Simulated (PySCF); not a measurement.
# PO2OH: single-point calculation

PO2OH, computed with RKS-based PBE0, P def2-TZVP, O def2-TZVP, H def2-TZVP; non-relativistic Hamiltonian; density fitting (PySCF 2.14.0).

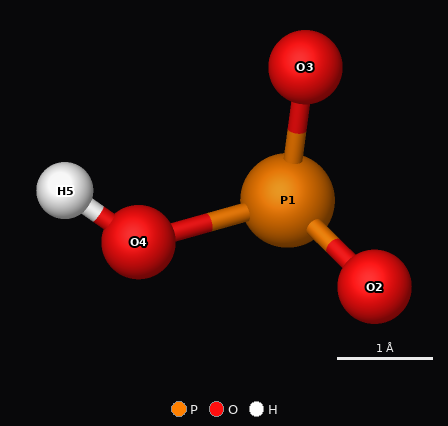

**Figure 1.** The input geometry (ball-and-stick view, seen at a tilt; atoms are numbered from 1 in the order of the input).

Input file
```python
from pyscf import gto, scf, dft
mol = gto.M(atom='''
P      0.000000     0.000000     0.000000
O      1.403900     0.000000     0.746500
O     -0.701900     1.215800     0.746500
O     -0.768200    -1.330500     0.816900
H     -1.677500    -1.434600     1.106600''',
    basis={'P': 'def2-TZVP', 'O': 'def2-TZVP', 'H': 'def2-TZVP'},
    charge=0, spin=0)
mf = dft.RKS(mol, xc='PBE0')
mf.grids.atom_grid = (50, 194)
aux = {'P': 'def2-universal-JKFIT', 'O': 'def2-universal-JKFIT', 'H': 'def2-universal-JKFIT'}
mf = mf.density_fit(auxbasis=aux)
mf.conv_tol = 1e-08
mf.diis_space = 10
mf.max_cycle = 60
mf.init_guess = 'minao'
mf.verbose = 4
mf.kernel()
```

The script is an equivalent of the set-up of the self-consistent field. The run itself was carried out by a driver, which started from the orbitals of the step before it where there was one and computed the further properties.

Hardware: 2 threads of AMD EPYC (Zen 3), 189 GiB of memory available, shared host.

Command:
```bash
OMP_NUM_THREADS=2 python axn.py task.json out
```

Log
```
init E= -567.616448952578
  HOMO = -0.396185400228358  LUMO = -0.276222734022632  gap/eV = 3.26435
cycle= 1 E= -566.829093421961  delta_E= 0.787  |g|= 1.38  |ddm|= 2.23
  HOMO = -0.138904987791518  LUMO = -0.113383492826535  gap/eV = 0.69448
cycle= 2 E= -563.528757477866  delta_E=  3.3  |g|= 4.02  |ddm|=  3.2
  HOMO = -0.282771238812783  LUMO = -0.235703798878113  gap/eV = 1.28077
cycle= 3 E= -567.18458127021  delta_E= -3.66  |g|= 0.652  |ddm|= 2.64
  HOMO = -0.26543123604572  LUMO = -0.233840942816786  gap/eV = 0.85962
cycle= 4 E= -567.168674079748  delta_E= 0.0159  |g|= 0.73  |ddm|= 0.736
  HOMO = -0.303194822499236  LUMO = -0.240693665966013  gap/eV = 1.70074
cycle= 5 E= -567.263406311264  delta_E= -0.0947  |g|= 0.221  |ddm|= 0.375
  HOMO = -0.309333902574681  LUMO = -0.239049134102878  gap/eV = 1.91255
cycle= 6 E= -567.268446422845  delta_E= -0.00504  |g|= 0.164  |ddm|= 0.193
  HOMO = -0.315083567123103  LUMO = -0.235744987418478  gap/eV = 2.15891
cycle= 7 E= -567.274345572089  delta_E= -0.0059  |g|= 0.015  |ddm|= 0.104
  HOMO = -0.316145979066294  LUMO = -0.236094147367318  gap/eV = 2.17832
cycle= 8 E= -567.274393999364  delta_E= -4.84e-05  |g|= 0.00585  |ddm|= 0.0147
  HOMO = -0.316241887376119  LUMO = -0.235745464769749  gap/eV = 2.19042
cycle= 9 E= -567.274403880143  delta_E= -9.88e-06  |g|= 0.00222  |ddm|= 0.00544
  HOMO = -0.316481536497482  LUMO = -0.235811659388972  gap/eV = 2.19514
cycle= 10 E= -567.274406190621  delta_E= -2.31e-06  |g|= 0.000444  |ddm|= 0.0041
  HOMO = -0.316473464718294  LUMO = -0.235781131166682  gap/eV = 2.19575
cycle= 11 E= -567.274406605306  delta_E= -4.15e-07  |g|= 0.000275  |ddm|= 0.00225
  HOMO = -0.316497422846361  LUMO = -0.235794886407561  gap/eV = 2.19603
cycle= 12 E= -567.274406816115  delta_E= -2.11e-07  |g|= 0.000175  |ddm|= 0.00187
  HOMO = -0.316490104246194  LUMO = -0.235781812868488  gap/eV = 2.19618
cycle= 13 E= -567.274406930117  delta_E= -1.14e-07  |g|= 0.000114  |ddm|= 0.00164
  HOMO = -0.31649495141545  LUMO = -0.235782064783081  gap/eV = 2.19631
cycle= 14 E= -567.274406979092  delta_E= -4.9e-08  |g|= 7.47e-05  |ddm|= 0.00129
  HOMO = -0.316497840914644  LUMO = -0.235782238064182  gap/eV = 2.19638
cycle= 15 E= -567.274406991992  delta_E= -1.29e-08  |g|= 2.37e-05  |ddm|= 0.000748
  HOMO = -0.316498980650932  LUMO = -0.235781567726697  gap/eV = 2.19643
cycle= 16 E= -567.274406993224  delta_E= -1.23e-09  |g|= 1.05e-05  |ddm|= 0.000285
  HOMO = -0.31649937086827  LUMO = -0.235781834034803  gap/eV = 2.19644
```

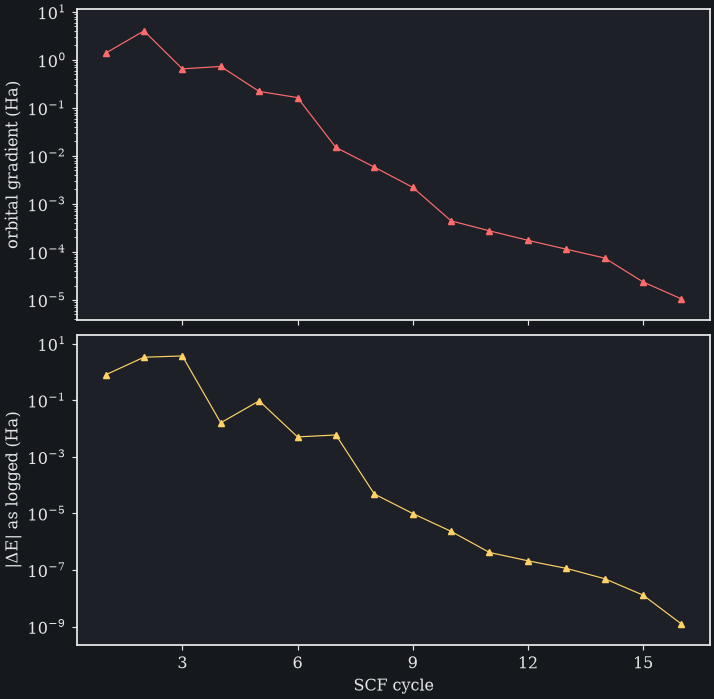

**Figure 2.** Convergence of the self-consistent field: orbital gradient and size of the energy change against the SCF cycle. The residual comes down, with one marked jump up, by a factor of about 3, at step 2.

```
Extra cycle  E= -567.274406993175  delta_E= 4.88e-11  |g|= 2.21e-05  |ddm|= 2.11e-05
converged SCF energy = -567.274406993175
```

Key numbers

```json
{"quantity": "outcome", "value": "converged"}
{"quantity": "SCF energy", "value": "−567.274407 hartree"}
{"quantity": "wall time", "value": "22 s (CPU time 35 s)"}
{"quantity": "peak memory", "value": "0.45 GiB"}
```
